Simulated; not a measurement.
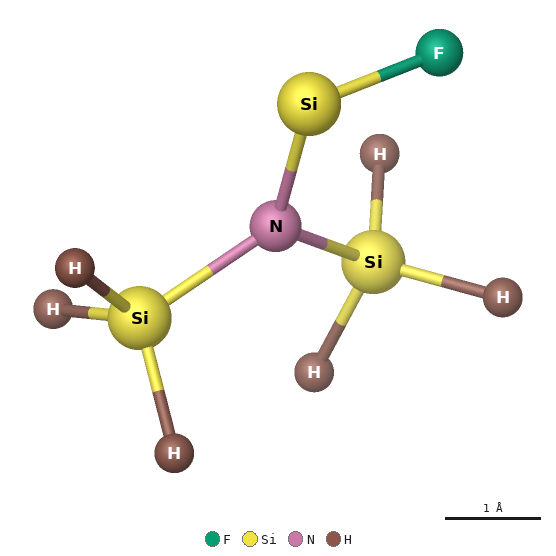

The picture shows the input geometry.

Input:

```yaml
crystal:
  periodic: [false, false, false]
  atoms:
    - {symbol: F, position_ang: [0.595854, -2.793391, -0.130633]}
    - {symbol: Si, position_ang: [-0.678800, -1.960233, -0.699766]}
    - {symbol: N, position_ang: [-0.217418, -0.380664, -0.184651]}
    - {symbol: Si, position_ang: [-1.267133, 0.972574, -0.539084]}
    - {symbol: Si, position_ang: [1.277905, -0.073974, 0.691538]}
    - {symbol: H, position_ang: [-0.561026, 1.973201, -1.378516]}
    - {symbol: H, position_ang: [-2.445053, 0.441331, -1.272508]}
    - {symbol: H, position_ang: [-1.711321, 1.628201, 0.716868]}
    - {symbol: H, position_ang: [1.290618, -0.792632, 1.987424]}
    - {symbol: H, position_ang: [1.325128, 1.390931, 0.947910]}
    - {symbol: H, position_ang: [2.456748, -0.462343, -0.117881]}
basis:
  gaussian: {orbitals: "6-31G*"}
hamiltonian: {xc: {name: revPBE}}
md: {timestep: 0.5 fs, n_steps: 30, ensemble: nve, temperature: 1500, initial_velocities: maxwell_boltzmann, seed: 761}
```

It was started with:

```sh
dft run in.yaml --threads 4 --pin off --events-out ev --progress --plain --max-ram 10444MiB
```

Result (its end):

```
mean field -27930.90372074 eV, -1026.4417794908 hartree, gradient 1.5e-5 eV, S^2 0.000000; 1 other end points of the search recorded, 0 dependent functions left out
the calculation of the forces begins
reference -27930.90377376 eV, -1026.4417814392 hartree; 32, 32 occupied and 67, 67 virtual orbitals, 1186 factors
md step    30: t =    15.00 fs  T =   954.5 K  F+E_penalty+E_count = -27930.90372074 eV  E_kin = 1.110429 eV  conserved = -27929.79329167 eV  (29 SCF iters)
Total energy: -27930.90377376 eV, -1026.4417814392 hartree
Atom 0 at     0.564584    -2.891766    -0.188585 Å, force     0.641519    -0.034308     0.284440 eV/Å
Atom 1 at    -0.632145    -1.881084    -0.643626 Å, force    -1.489092    -1.031914    -0.880722 eV/Å
Atom 2 at    -0.217556    -0.294263    -0.121774 Å, force     0.513280     0.005645     0.162064 eV/Å
Atom 3 at    -1.310722     0.943850    -0.573802 Å, force    -0.561778     0.800606    -0.390346 eV/Å
Atom 4 at     1.297849    -0.063656     0.680778 Å, force     0.447874    -1.552095     1.364991 eV/Å
Atom 5 at    -0.505796     1.815004    -1.471255 Å, force    -0.196690     0.531820    -0.123195 eV/Å
Atom 6 at    -2.294909     0.148373    -1.335367 Å, force    -0.650482     0.186141    -0.281280 eV/Å
Atom 7 at    -1.925016     1.687059     0.589143 Å, force     0.089626    -0.038729    -0.180253 eV/Å
Atom 8 at     1.058218    -1.029212     1.780821 Å, force     0.506328    -0.127783     0.583084 eV/Å
Atom 9 at     1.615545     1.173611     1.384864 Å, force     0.049176     0.995223    -0.165059 eV/Å
Atom 10 at     2.357213    -0.655065    -0.143454 Å, force     0.650240     0.265394    -0.373724 eV/Å
Dipole moment:     0.022251     0.438568     0.017704 e Å
```

The run converged.

The run behind this (11 atoms in its input) needed 36 s (wall time) on 4 threads of Arm Neoverse V2. The host was shared, and the program was a development build.
